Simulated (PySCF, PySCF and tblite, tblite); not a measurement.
# C4H9NSe: a path driven as rotation about a bond, and NMR exchange

How fast is rotation about a bond in C4H9NSe (`CC(=[Se])N(C)C`), and when do the exchanging lines merge?

Programs: PySCF 2.14.0 with density-fitted response routines of our own, and tblite 0.8.0. All values are computed, except where a source is named. Atoms count from 0 throughout.

### 1 The molecule as given

15 atoms, charge 0, multiplicity 1; geometry from: force field or distance geometry start.

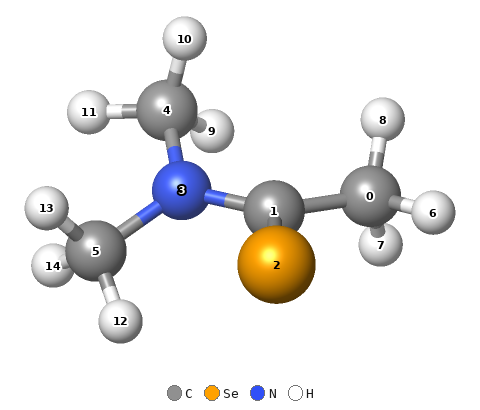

The starting geometry (carbon grey, selenium orange, nitrogen blue, hydrogen white), atoms numbered.

### 2 GFN2-xTB relaxation, start minimum

The job: settings as JSON, then the geometry in Å.

```
{"job": {"xc": "GFN2-xTB", "basis": "xTB", "kind": "relax"}, "charge": 0, "multiplicity": 1}
C      2.005500     0.503800     0.127000
C      0.884500    -0.225200     0.714700
Se     1.349700    -1.458300     2.170000
N     -0.472000    -0.127100     0.344200
C     -1.052400     1.099400    -0.131100
C     -1.351100    -1.298600     0.452000
H      2.980000     0.313400     0.645100
H      2.168000     0.219100    -0.921200
H      1.877900     1.599300     0.174000
H     -0.523600     1.289100    -1.095000
H     -0.987200     1.922200     0.578800
H     -2.118000     0.910000    -0.427300
H     -0.735700    -2.234000     0.557600
H     -2.034200    -1.162000     1.317100
H     -1.995800    -1.342900    -0.446400
```

Started as:

```console
$ OMP_NUM_THREADS=1 python ens_run.py task.json out
```

The driver reads the study from task.json and runs its stages one after another.

The program printed:

```text
step      E/eV     max force
  0    -523.05032    3.437
  1    -523.38719    1.678
  2    -523.52451    0.804
  3    -523.58532    0.962
  4    -523.62233    0.591
  5    -523.65702    0.470
  6    -523.67600    0.475
  7    -523.69927    0.440
  8    -523.71023    0.273
  9    -523.72015    0.235
 10    -523.72956    0.252
 11    -523.74274    0.313
 12    -523.75700    0.329
 13    -523.76986    0.263
 14    -523.78011    0.273
 15    -523.79062    0.351
 16    -523.80293    0.331
 17    -523.81311    0.257
 18    -523.82017    0.230
 19    -523.82698    0.214
 20    -523.83512    0.325
 21    -523.84542    0.347
 22    -523.85521    0.234
 23    -523.86190    0.200
 24    -523.86595    0.185
 25    -523.86984    0.198
 26    -523.87402    0.198
 27    -523.87791    0.134
 28    -523.88210    0.164
 29    -523.88737    0.181
 30    -523.89342    0.184
 31    -523.89885    0.170
 32    -523.90309    0.145
 33    -523.90699    0.157
 34    -523.91132    0.194
 35    -523.91491    0.164
 36    -523.91668    0.090
 37    -523.91757    0.087
 38    -523.91841    0.074
 39    -523.91929    0.083
 40    -523.91997    0.065
 41    -523.92036    0.053
 42    -523.92069    0.051
 43    -523.92107    0.047
 44    -523.92170    0.046
 45    -523.92198    0.039
 46    -523.92225    0.035
 47    -523.92248    0.035
 48    -523.92272    0.032
 49    -523.92288    0.028
 50    -523.92302    0.032
 51    -523.92319    0.033
 52    -523.92344    0.039
 53    -523.92373    0.035
 54    -523.92398    0.038
 55    -523.92420    0.041
 56    -523.92446    0.045
 57    -523.92478    0.045
 58    -523.92509    0.039
 59    -523.92534    0.038
 60    -523.92553    0.034
 61    -523.92575    0.036
 62    -523.92602    0.041
 63    -523.92630    0.041
 64    -523.92653    0.039
 65    -523.92671    0.031
 66    -523.92686    0.027
 67    -523.92698    0.029
 68    -523.92711    0.031
 69    -523.92723    0.033
 70    -523.92733    0.034
 71    -523.92742    0.033
 72    -523.92751    0.028
 73    -523.92759    0.022
 74    -523.92768    0.021
 75    -523.92775    0.018
 76    -523.92780    0.020
 77    -523.92785    0.018
 78    -523.92791    0.021
 79    -523.92799    0.026
 80    -523.92804    0.024
 81    -523.92808    0.017
 82    -523.92811    0.013
 83    -523.92815    0.020
 84    -523.92821    0.023
 85    -523.92829    0.026
 86    -523.92841    0.026
 87    -523.92859    0.043
 88    -523.92890    0.067
 89    -523.92935    0.079
 90    -523.92990    0.077
 91    -523.93042    0.079
 92    -523.93079    0.035
 93    -523.93101    0.103
 94    -523.93133    0.027
 95    -523.93148    0.023
 96    -523.93165    0.024
 97    -523.93170    0.014
 98    -523.93175    0.014
 99    -523.93178    0.013
100    -523.93180    0.008
101    -523.93181    0.005
102    -523.93181    0.003
103    -523.93181    0.004
104    -523.93182    0.003
```

Gain 0.881 eV; displacement 0.45 Å root mean square.

### 3 Relaxed scan, rotation

The job: settings as JSON, then the geometry in Å.

```
{"job": {"xc": "GFN2-xTB", "basis": "xTB", "coordinate": [["t", [0, 1, 3, 4], 0.25], ["t", [0, 1, 3, 5], 0.25], ["t", [2, 1, 3, 4], 0.25], ["t", [2, 1, 3, 5], 0.25]], "kind": "drive"}, "charge": 0, "multiplicity": 1}
C      1.851050     0.662018     0.273645
C      0.896100    -0.427885     0.635275
Se     1.535241    -1.900504     1.462542
N     -0.385965    -0.250024     0.323190
C     -0.843778     0.950962    -0.340335
C     -1.411241    -1.220356     0.618170
H      2.852439     0.383644     0.589212
H      1.860115     0.831403    -0.803451
H      1.579235     1.598076     0.762322
H     -0.354323     1.077959    -1.308307
H     -0.644085     1.837260     0.265968
H     -1.916215     0.878018    -0.502700
H     -0.968793    -2.080102     1.115457
H     -2.164830    -0.780270     1.274124
H     -1.889362    -1.552211    -0.305498
```

The program printed:

```text
point  coordinate     E/eV
  0    -75.600     -523.89353
  1    -61.400     -523.77645
  2    -46.900     -523.59074
  3    -32.000     -523.34846
  4    -16.200     -523.14730
  5     -0.100     -523.05328
  6     16.400     -523.12891
  7     32.200     -523.34261
  8     46.900     -523.58633
  9     61.200     -523.74654
 10     75.500     -523.82930
 11     89.900     -523.83892
```

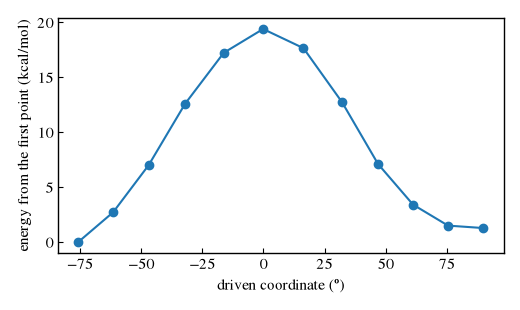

Energy along the scan.

### 4 Nudged elastic band, leg 1

Changed since step 3:

```diff
@@ -1,2 +1,2 @@
-{"job": {"xc": "GFN2-xTB", "basis": "xTB", "coordinate": [["t", [0, 1, 3, 4], 0.25], ["t", [0, 1, 3, 5], 0.25], ["t", [2, 1, 3, 4], 0.25], ["t", [2, 1, 3, 5], 0.25]], "kind": "drive"}, "charge": 0, "multiplicity": 1}
+{"job": {"xc": "GFN2-xTB", "basis": "xTB", "kind": "neb"}, "charge": 0, "multiplicity": 1}
 C      1.851050     0.662018     0.273645
```

The program printed:

```text
image   E - E0 / eV
  0       0.0000
  1       0.3079
  2       0.8701
  3       0.5989
  4       0.1554
  5       0.0742
  6       0.0078
```

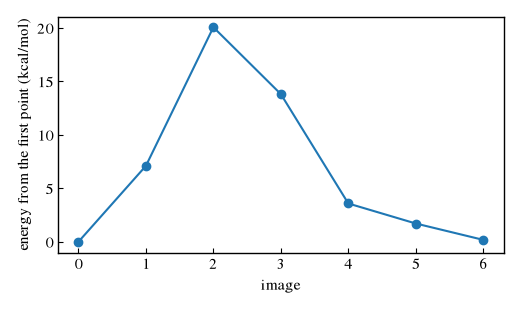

Energy along the band.

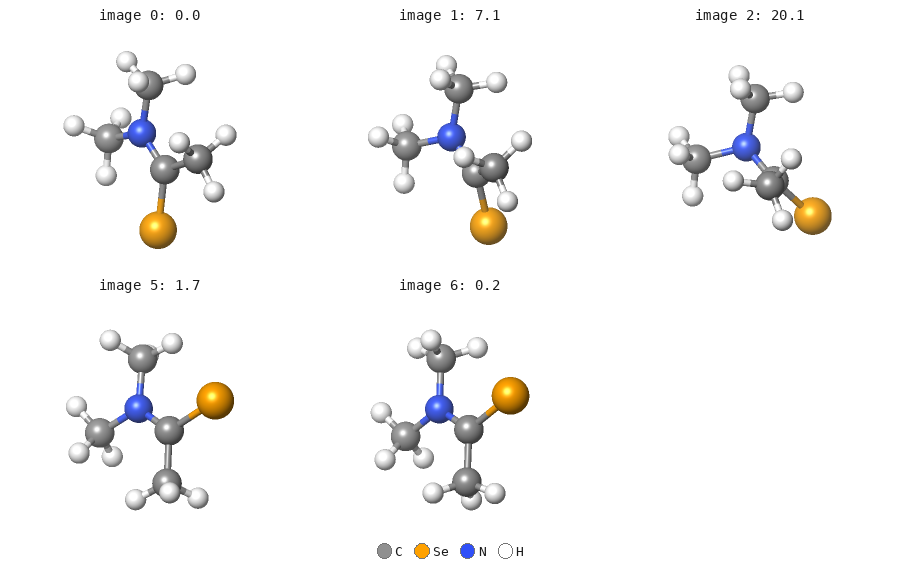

Images along the band, with energies in kcal/mol.

### 5 Saddle search, leg 1

The job: settings as JSON, then the geometry in Å.

```
{"job": {"xc": "GFN2-xTB", "basis": "xTB", "kind": "saddle"}, "charge": 0, "multiplicity": 1}
C      1.605921     0.556130     0.583375
C      0.968966    -0.553940    -0.184691
Se     1.894980    -1.912088    -0.827595
N     -0.419120    -0.540840    -0.426031
C     -0.884883     0.590780    -1.203182
C     -1.201562    -0.766091     0.773560
H      2.557818     0.226908     0.993561
H      1.796401     1.408730    -0.070651
H      0.956831     0.892721     1.391514
H     -0.247160     0.697696    -2.079562
H     -0.900522     1.539186    -0.647557
H     -1.897507     0.368217    -1.540117
H     -0.803587    -1.633896     1.297553
H     -1.195245     0.097151     1.456164
H     -2.231330    -0.970662     0.483658
```

The program printed:

```text
step      E/eV     max force
  0    -523.06169   0.0466
  1    -523.05776   0.0954
  2    -523.06087   0.0420
  3    -523.05863   0.0423
  4    -523.05746   0.1474
  5    -523.05811   0.0225
  6    -523.05823   0.0164
  7    -523.05868   0.0953
  8    -523.05853   0.0119
  9    -523.05898   0.0320
 10    -523.05873   0.0051
 11    -523.05900   0.0071
 12    -523.05925   0.0131
 13    -523.05948   0.0129
 14    -523.05969   0.0136
 15    -523.05993   0.0206
 16    -523.06016   0.0142
 17    -523.06033   0.0392
 18    -523.06026   0.0057
 19    -523.06037   0.0122
 20    -523.06046   0.0151
 21    -523.06053   0.0087
 22    -523.06056   0.0139
 23    -523.06057   0.0022
lowest wavenumbers (cm-1): -130.0 69.2 196.1 204.6 227.7 240.7
```

Point group Cs; 1 imaginary mode, 130i cm⁻¹, carried by C4, C5, C0. Steps downhill from it reached both ends.

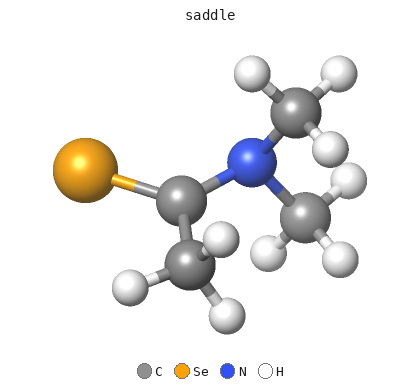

The saddle point.

### 6 Saddle search, other pyramid

The job: settings as JSON, then the geometry in Å.

```
{"job": {"xc": "GFN2-xTB", "basis": "xTB", "kind": "saddle"}, "charge": 0, "multiplicity": 1}
C      1.599391     0.525667     0.618750
C      0.970535    -0.567650    -0.178272
Se     1.896875    -1.910236    -0.850818
N     -0.418948    -0.549485    -0.418796
C     -1.133516    -1.643870     0.209304
C     -0.766744    -0.379294    -1.816246
H      2.668331     0.358162     0.717548
H      1.432457     1.489436     0.135005
H      1.151778     0.575354     1.612571
H     -0.814431    -1.722763     1.247520
H     -0.976417    -2.610414    -0.291659
H     -2.197989    -1.411442     0.189240
H     -0.184594     0.444775    -2.226039
H     -0.592190    -1.281207    -2.421170
H     -1.823892    -0.121348    -1.874899
```

The program printed:

```text
step      E/eV     max force
  0    -523.03844   0.9062
  1    -523.13257   0.0841
  2    -523.13346   0.0378
  3    -523.13368   0.0078
  4    -523.13354   0.0356
  5    -523.13370   0.0045
  6    -523.13370   0.0000
lowest wavenumbers (cm-1): -116.0 111.7 180.6 191.4 219.5 228.8
```

Point group Cs; 1 imaginary mode, 116i cm⁻¹, carried by C4, C5, C0. Steps downhill from it reached both ends.

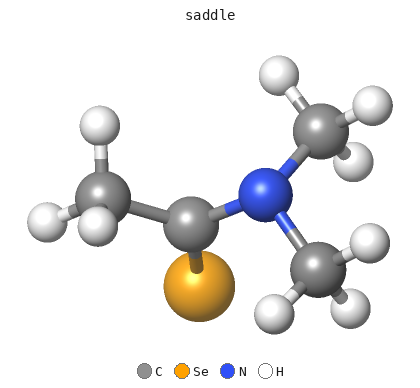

The saddle point.

### 7 Shieldings, start: PBE/pcSseg-1

The job: settings as JSON, then the geometry in Å.

```
{"job": {"kind": "nmr", "xc": "PBE", "basis": "pcSseg-1", "pop": false}, "charge": 0, "multiplicity": 1}
C      1.851050     0.662018     0.273645
C      0.896100    -0.427885     0.635275
Se     1.535241    -1.900504     1.462542
N     -0.385965    -0.250024     0.323190
C     -0.843778     0.950962    -0.340335
C     -1.411241    -1.220356     0.618170
H      2.852439     0.383644     0.589212
H      1.860115     0.831403    -0.803451
H      1.579235     1.598076     0.762322
H     -0.354323     1.077959    -1.308307
H     -0.644085     1.837260     0.265968
H     -1.916215     0.878018    -0.502700
H     -0.968793    -2.080102     1.115457
H     -2.164830    -0.780270     1.274124
H     -1.889362    -1.552211    -0.305498
```

The program printed:

```text
coarse grid: 55424 points
cycle   1  E = -2613.1399698906  dE = -4.711e-01  |g| = 8.802e-01  |ddm| = 3.561e+00
cycle   2  E = -2612.9882121085  dE =  1.518e-01  |g| = 9.267e-01  |ddm| = 1.738e+00
cycle   3  E = -2613.0805473781  dE = -9.234e-02  |g| = 7.336e-01  |ddm| = 1.823e+00
cycle   4  E = -2613.2200213238  dE = -1.395e-01  |g| = 1.342e-01  |ddm| = 9.158e-01
cycle   5  E = -2613.2235245627  dE = -3.503e-03  |g| = 6.140e-02  |ddm| = 1.756e-01
cycle   6  E = -2613.2243846163  dE = -8.601e-04  |g| = 2.133e-02  |ddm| = 7.321e-02
cycle   7  E = -2613.2244737131  dE = -8.910e-05  |g| = 8.596e-03  |ddm| = 2.393e-02
cycle   8  E = -2613.2244958210  dE = -2.211e-05  |g| = 1.722e-03  |ddm| = 1.165e-02
cycle   9  E = -2613.2244964770  dE = -6.560e-07  |g| = 4.042e-04  |ddm| = 2.937e-03
final grid: 117248 points
cycle  10  E = -2613.2245761249  dE =  2.146e-07  |g| = 1.063e-03  |ddm| = 3.295e-03
cycle  11  E = -2613.2245728213  dE =  3.304e-06  |g| = 3.494e-03  |ddm| = 5.980e-03
cycle  12  E = -2613.2245764462  dE = -3.625e-06  |g| = 3.106e-04  |ddm| = 4.468e-03
cycle  13  E = -2613.2245764655  dE = -1.930e-08  |g| = 3.761e-05  |ddm| = 3.035e-04
cycle  14  E = -2613.2245764658  dE = -3.406e-10  |g| = 1.346e-05  |ddm| = 4.529e-05
converged SCF energy = -2613.2245764658

GIAO shielding tensors (ppm)
atom      isotropic    diamagn.    paramagn.     s11        s22        s33       span
  0 C      146.074     249.211    -103.137    120.591    140.290    177.343     56.751
  1 C      -28.400     254.255    -282.655   -187.711     -6.952    109.464    297.175
  2 Se     847.936    2999.430   -2151.494     77.845    970.669   1495.294   1417.449
  3 N      100.270     329.860    -229.590    -30.862    164.464    167.208    198.070
  4 C      141.183     248.630    -107.447    121.668    124.466    177.415     55.747
  5 C      134.354     245.979    -111.625    107.196    120.554    175.313     68.117
  6 H       28.107      29.133      -1.026     22.189     30.555     31.577      9.388
  7 H       29.029      30.719      -1.690     24.753     28.432     33.900      9.147
  8 H       29.033      30.207      -1.174     24.735     28.460     33.906      9.171
  9 H       28.247      31.607      -3.359     24.216     26.947     33.579      9.363
 10 H       28.249      31.101      -2.852     24.244     26.890     33.613      9.368
 11 H       28.494      30.965      -2.471     23.382     28.283     33.815     10.433
 12 H       25.390      29.394      -4.005     18.039     27.356     30.774     12.735
 13 H       28.724      29.370      -0.646     24.642     26.998     34.532      9.890
 14 H       28.724      29.922      -1.197     24.646     26.995     34.533      9.887
```

It took 27 s on 1 thread of INTEL XEON PLATINUM 8581C at 2.10GHz, shared host; peak memory 0.77 GiB.

In short: HOMO -4.19 eV, LUMO -1.50 eV; dipole 5.21 D.

### 8 Shieldings: PBE/pcSseg-1

The job: settings as JSON, then the geometry in Å.

```
{"job": {"kind": "nmr", "xc": "PBE", "basis": "pcSseg-1", "pop": false}, "charge": 0, "multiplicity": 1}
C      1.577677     0.478215     0.584783
C      0.988682    -0.627358    -0.211828
Se     1.977656    -1.956145    -0.860773
N     -0.406888    -0.509891    -0.392272
C     -1.130305    -1.607286     0.225598
C     -0.763701    -0.349619    -1.790975
H      2.650753     0.357774     0.704562
H      1.364219     1.429922     0.096434
H      1.097745     0.514698     1.563625
H     -0.855164    -1.664851     1.278043
H     -0.912761    -2.573530    -0.251065
H     -2.197216    -1.404762     0.148926
H     -0.223062     0.503591    -2.198898
H     -0.524073    -1.240078    -2.389156
H     -1.832915    -0.154996    -1.854962
```

The program printed:

```text
coarse grid: 55424 points
cycle   1  E = -2613.1135264571  dE = -5.268e-01  |g| = 9.106e-01  |ddm| = 3.577e+00
cycle   2  E = -2613.0583424465  dE =  5.518e-02  |g| = 8.361e-01  |ddm| = 1.118e+00
cycle   3  E = -2613.1751877623  dE = -1.168e-01  |g| = 2.699e-01  |ddm| = 8.409e-01
cycle   4  E = -2613.1908826886  dE = -1.569e-02  |g| = 8.393e-02  |ddm| = 2.854e-01
cycle   5  E = -2613.1912317657  dE = -3.491e-04  |g| = 5.768e-02  |ddm| = 1.173e-01
cycle   6  E = -2613.1922086242  dE = -9.769e-04  |g| = 2.227e-02  |ddm| = 8.524e-02
cycle   7  E = -2613.1923333100  dE = -1.247e-04  |g| = 2.131e-03  |ddm| = 2.129e-02
cycle   8  E = -2613.1923348503  dE = -1.540e-06  |g| = 6.076e-04  |ddm| = 3.966e-03
final grid: 117248 points
cycle   9  E = -2613.1923660043  dE =  4.950e-08  |g| = 8.842e-04  |ddm| = 2.557e-03
cycle  10  E = -2613.1923654009  dE =  6.034e-07  |g| = 1.743e-03  |ddm| = 3.340e-03
cycle  11  E = -2613.1923659732  dE = -5.723e-07  |g| = 8.554e-04  |ddm| = 2.694e-03
cycle  12  E = -2613.1923661834  dE = -2.102e-07  |g| = 4.751e-05  |ddm| = 8.753e-04
cycle  13  E = -2613.1923661841  dE = -6.503e-10  |g| = 8.240e-06  |ddm| = 5.636e-05
converged SCF energy = -2613.1923661841

GIAO shielding tensors (ppm)
atom      isotropic    diamagn.    paramagn.     s11        s22        s33       span
  0 C      130.349     246.023    -115.674    105.568    106.590    178.888     73.320
  1 C     -126.832     257.615    -384.447   -368.065   -100.112     87.682    455.746
  2 Se    -672.190    2998.352   -3670.542  -3188.626   -923.027   2095.083   5283.708
  3 N      156.304     324.319    -168.016     71.410    170.909    226.593    155.183
  4 C      128.617     246.781    -118.164     87.733    119.825    178.293     90.559
  5 C      128.617     246.780    -118.163     87.737    119.822    178.292     90.555
  6 H       27.505      29.456      -1.951     24.122     28.606     29.786      5.664
  7 H       28.337      29.760      -1.423     25.291     27.357     32.362      7.071
  8 H       28.337      29.760      -1.423     25.292     27.356     32.362      7.070
  9 H       29.207      30.748      -1.540     24.649     27.199     35.773     11.125
 10 H       28.737      29.843      -1.106     25.053     28.555     32.603      7.550
 11 H       28.820      30.522      -1.703     25.637     26.723     34.099      8.462
 12 H       29.207      30.747      -1.540     24.649     27.199     35.774     11.125
 13 H       28.737      29.843      -1.106     25.053     28.555     32.603      7.550
 14 H       28.820      30.522      -1.702     25.638     26.723     34.099      8.461
```

It took 26 s on 1 thread of INTEL XEON PLATINUM 8581C at 2.10GHz, shared host; peak memory 0.77 GiB.

Key values: HOMO -4.92 eV, LUMO -3.07 eV; dipole 1.98 D.

### 9 Shieldings, end: PBE/pcSseg-1

The job: settings as JSON, then the geometry in Å.

```
{"job": {"kind": "nmr", "xc": "PBE", "basis": "pcSseg-1", "pop": false}, "charge": 0, "multiplicity": 1}
C      1.679269     0.243485     1.255933
C      0.932880     0.298330    -0.035202
Se     1.788581     0.804043    -1.541531
N     -0.358640    -0.025030    -0.031733
C     -1.101067    -0.016307    -1.270298
C     -1.040720    -0.408425     1.182250
H      1.592286    -0.739325     1.719424
H      2.729004     0.455581     1.073875
H      1.295494     0.986124     1.956976
H     -0.588457    -0.627147    -2.016456
H     -1.164192     1.000083    -1.666135
H     -2.101743    -0.407314    -1.111702
H     -0.696008    -1.384018     1.537397
H     -0.870875     0.324758     1.972477
H     -2.109993    -0.467280     0.995668
```

The program printed:

```text
coarse grid: 55424 points
cycle   1  E = -2613.1410472028  dE = -4.710e-01  |g| = 8.794e-01  |ddm| = 3.562e+00
cycle   2  E = -2613.0105414941  dE =  1.305e-01  |g| = 8.918e-01  |ddm| = 1.681e+00
cycle   3  E = -2613.0946463263  dE = -8.410e-02  |g| = 6.986e-01  |ddm| = 1.730e+00
cycle   4  E = -2613.2196669680  dE = -1.250e-01  |g| = 1.381e-01  |ddm| = 8.740e-01
cycle   5  E = -2613.2236667326  dE = -4.000e-03  |g| = 5.475e-02  |ddm| = 1.820e-01
cycle   6  E = -2613.2244172778  dE = -7.505e-04  |g| = 1.641e-02  |ddm| = 7.079e-02
cycle   7  E = -2613.2244648081  dE = -4.753e-05  |g| = 8.446e-03  |ddm| = 2.016e-02
cycle   8  E = -2613.2244847546  dE = -1.995e-05  |g| = 1.673e-03  |ddm| = 1.030e-02
cycle   9  E = -2613.2244853899  dE = -6.352e-07  |g| = 3.689e-04  |ddm| = 2.834e-03
final grid: 117248 points
cycle  10  E = -2613.2246139166  dE =  1.294e-07  |g| = 9.386e-04  |ddm| = 2.742e-03
cycle  11  E = -2613.2246115431  dE =  2.373e-06  |g| = 2.985e-03  |ddm| = 5.028e-03
cycle  12  E = -2613.2246141557  dE = -2.613e-06  |g| = 2.904e-04  |ddm| = 3.795e-03
cycle  13  E = -2613.2246141730  dE = -1.730e-08  |g| = 4.040e-05  |ddm| = 2.821e-04
cycle  14  E = -2613.2246141734  dE = -3.788e-10  |g| = 1.239e-05  |ddm| = 4.595e-05
converged SCF energy = -2613.2246141734

GIAO shielding tensors (ppm)
atom      isotropic    diamagn.    paramagn.     s11        s22        s33       span
  0 C      145.905     248.865    -102.960    119.276    140.415    178.024     58.749
  1 C      -28.143     255.938    -284.081   -182.608    -15.096    113.274    295.882
  2 Se     707.229    3000.618   -2293.389   -134.005    772.827   1482.866   1616.871
  3 N       98.648     330.920    -232.272    -41.806    166.138    171.611    213.417
  4 C      130.185     245.881    -115.696    100.436    122.665    167.454     67.018
  5 C      138.284     247.156    -108.872    112.493    124.839    177.520     65.026
  6 H       28.997      30.245      -1.248     24.629     28.511     33.850      9.221
  7 H       28.144      29.102      -0.958     22.505     30.508     31.418      8.912
  8 H       28.907      29.794      -0.887     24.947     27.995     33.780      8.833
  9 H       27.427      29.785      -2.358     22.503     27.201     32.577     10.074
 10 H       27.670      29.655      -1.985     23.396     26.210     33.406     10.010
 11 H       28.730      30.670      -1.940     24.335     28.598     33.259      8.924
 12 H       28.028      30.422      -2.394     24.398     25.961     33.725      9.326
 13 H       28.108      30.751      -2.643     24.040     27.233     33.051      9.011
 14 H       28.432      30.553      -2.121     23.271     28.344     33.681     10.410
```

Wall time 27 s (1 thread of INTEL XEON PLATINUM 8581C at 2.10GHz, shared host); peak memory 0.77 GiB.

In short: HOMO -4.17 eV, LUMO -1.49 eV; dipole 5.11 D.

(Continued in part 2 of 2.)

Hardware for the timed runs behind this: one thread of Intel Xeon Platinum 8581C. The machines were shared with other jobs.
